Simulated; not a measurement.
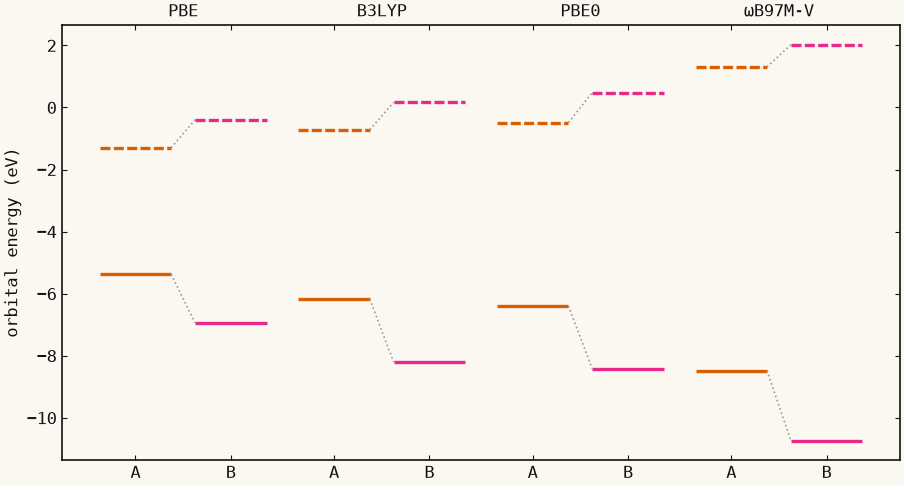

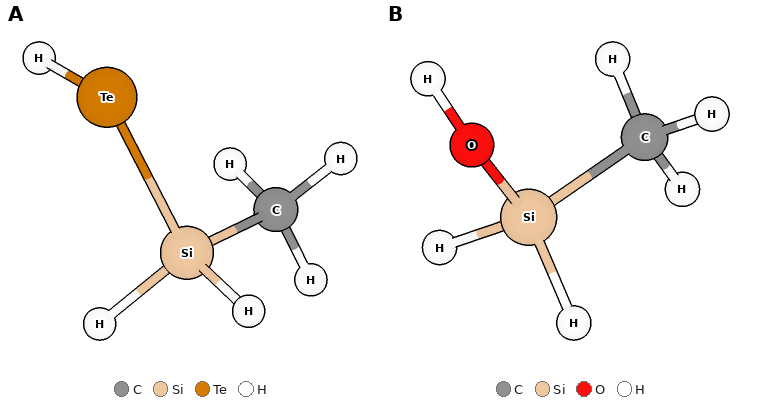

One change: A, CH₆SiTe (SMILES C[SiH2][TeH]), becomes B, CH₆OSi (SMILES C[SiH2]O). TeH on Si is replaced by OH. HOMO (solid) and LUMO (dashed) computed in def2-TZVPP at PBE0-D4/def2-TZVP geometries, both minima by their frequencies, gas phase. Empty levels above zero depend strongly on the basis.

**What does the change do to HOMO and LUMO?**

PBE: the HOMO falls by 1.57 eV, the LUMO rises by 0.90 eV, and the separation goes from 4.08 to 6.55 eV. B3LYP: the HOMO falls by 2.03 eV, the LUMO rises by 0.88 eV, and the separation goes from 5.46 to 8.37 eV. PBE0: the HOMO falls by 2.02 eV, the LUMO rises by 0.97 eV, and the separation goes from 5.91 to 8.90 eV. ωB97M-V: the HOMO falls by 2.25 eV, the LUMO rises by 0.71 eV, and the separation goes from 9.79 to 12.75 eV.

**Do the functionals agree on the effect?**

They agree on the direction for both levels; the HOMO shift lies between −2.25 and −1.57 eV and the LUMO shift between 0.71 and 0.97 eV, while the separations themselves differ by up to 6.2 eV between functionals.

Known limits of this run: core potentials past krypton; spin-orbit coupling is left out, and with Te it can shift these values.
